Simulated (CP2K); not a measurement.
# H2S2 (SMILES SS): PBE0/TZV2P-MOLOPT-PBE0-GTH (core potential)

Aim: a single-point energy of H2S2. 

The results are computed with CP2K 2026.2.

3 further runs of the same task are left out: 1 that didn't finish, 2 set aside as unsound or not needed.

## (1) The molecule

H2S2 has 4 atoms, charge 0, and is taken as a singlet. SMILES: `SS`. The S2–H4 distance was set to 2.424 Å, away from the relaxed value. At this shape a bond of the SMILES string is far longer than usual.

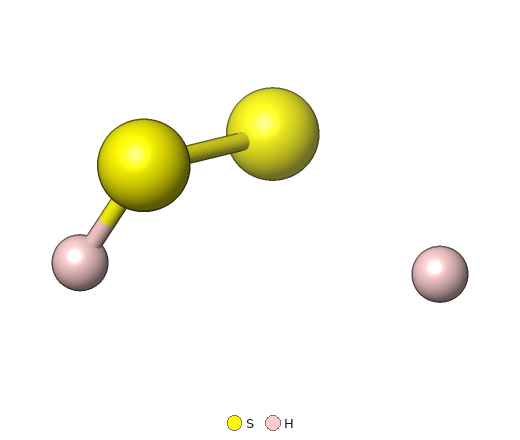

Viewed from a chosen angle; sulfur yellow, hydrogen pink.

## (2) The energy at PBE0/TZV2P-MOLOPT-PBE0-GTH (core potential)

Contents of molecule.xyz:

```xyz
4

S      1.328082    -0.708163     1.093327
S      0.603822     1.202607     0.993997
H      0.318182    -1.271543     1.783517
H     -0.619290     1.020250    -1.090950
```

Contents of gas.inp:

```
&global
  project_name gas
  run_type ENERGY
  print_level MEDIUM
&end global

&force_eval
  method QUICKSTEP
  &dft
    basis_set_file_name BASIS_MOLOPT_UZH
    basis_set_file_name BASIS_ADMM_UZH
    potential_file_name POTENTIAL_UZH
    charge 0
    multiplicity 1
    &qs
      method GPW
      eps_default 1.0E-10
    &end qs
    &mgrid
      cutoff 400
      rel_cutoff 50
      ngrids 4
    &end mgrid
    # no periodic images
    &poisson
      periodic NONE
      poisson_solver MULTIPOLE
    &end poisson
    # SCF settings
    &scf
      scf_guess ATOMIC
      eps_scf 1.0E-06
      max_scf 100
      added_mos 3
      &diagonalization
        algorithm STANDARD
      &end diagonalization
      &mixing
        method DIRECT_P_MIXING
        alpha 0.4
      &end mixing
    &end scf
    &xc
      &xc_functional
        &pbe
          scale_x 0.75
          scale_c 1.0
        &end pbe
      &end xc_functional
      &hf
        fraction 0.25
        &screening
          eps_schwarz 1.0E-09
          screen_on_initial_p F
        &end screening
        &interaction_potential
          potential_type COULOMB
        &end interaction_potential
        &memory
          max_memory 1050
        &end memory
      &end hf
    &end xc
    &auxiliary_density_matrix_method
      admm_type ADMMS
      exch_correction_func PBEX
    &end auxiliary_density_matrix_method
    &print
      &moments
        periodic F
        reference COM
        max_moment 1
      &end moments
      &mo ON
        energies T
        occupation_numbers T
        ndigits 6
        &each
          qs_scf 0
        &end each
        add_last NUMERIC
      &end mo
      &hirshfeld OFF
      &end hirshfeld
    &end print
  &end dft
  &subsys
    &cell
      abc [angstrom] 8.9 9.5 9.9
      periodic NONE
    &end cell
    &topology
      coord_file_name molecule.xyz
      coord_file_format XYZ
      &center_coordinates
      &end center_coordinates
    &end topology
    &kind S
      basis_set ORB TZV2P-MOLOPT-PBE0-GTH-q6
      basis_set AUX_FIT admm-tzp-q6
      potential GTH-PBE0-q6
    &end kind
    &kind H
      basis_set ORB TZV2P-MOLOPT-PBE0-GTH-q1
      basis_set AUX_FIT admm-tzp-q1
      potential GTH-PBE0-q1
    &end kind
  &end subsys
&end force_eval
```

Started as:

```
$ OMP_NUM_THREADS=1 cp2k.psmp -i gas.inp > gas.out 2>&1
```

Log:

```text
CP2K| version string:                                       CP2K version 2026.2
[...]
 GLOBAL| Method name                                                        CP2K
[...]
 GLOBAL| Run type                                                         ENERGY
[...]
 DFT| Spin restricted Kohn-Sham (RKS) calculation                            RKS
 DFT| Multiplicity                                                             1
[...]
 DFT| Charge                                                                   0
[...]
 FUNCTIONAL| PBE:
 QS| Method:                                                                 GPW
[...]
 QS| Density cutoff [a.u.]:                                                200.0
[...]
 QS| Relative density cutoff [a.u.]:                                        25.0
[...]
                             - Atoms:                                          4
[...]
                             - Spherical basis functions:                     86
[...]
 Number of electrons:                                                         14
[...]
     1 P_Mix/Diag. 0.40E+00    1.7     1.82465052       -20.6735023835 -2.07E+01
[...]
    22 DIIS/Diag.  0.19E-06    1.5     0.00000034       -21.5006166457 -3.20E-14
  *** SCF run converged in    22 steps ***
[...]
  Overlap energy of the core charge distribution:               0.00000013860360
  Self energy of the core charge distribution:                -50.69216290122669
  Core Hamiltonian energy:                                     11.40289838044753
  Hartree energy:                                              22.79884157357531
  Exchange-correlation energy:                                 -3.88425886933422
  Hartree-Fock Exchange energy:                                -1.12593496776536
  Total energy:                                               -21.50061664569981
[...]
                     Mulliken Population Analysis
 #  Atom  Element  Kind  Atomic population                           Net charge
       1     S        1          6.042689                             -0.042689
       2     S        1          6.108220                             -0.108220
       3     H        2          0.858524                              0.141476
       4     H        2          0.990567                              0.009433
 # Total charge                             14.000000                  0.000000
[...]
  Dipole moment [Debye]
    X= -0.4277352E+00 Y= -0.1180002E+01 Z=  0.4535240E+00  Total=      1.3345588
 ENERGY| Total FORCE_EVAL ( QS ) energy [hartree]            -21.500616645699814
[...]
```

Wall time 34 s (1 thread of Arm Neoverse V2, shared host); peak memory 0.78 GiB.

## (3) Summary of results

Level: PBE0/TZV2P-MOLOPT-PBE0-GTH (core potential).

| quantity | value |
| --- | --- |
| total energy | -21.50062 Eh |
| dipole moment | 1.33 D |
| HOMO energy | -7.18 eV |
| LUMO energy | -3.86 eV |
| HOMO–LUMO gap | 3.32 eV |

**Reading.** One bond is far stretched, which a spin-restricted single reference describes badly; a broken-symmetry solution may lie lower.
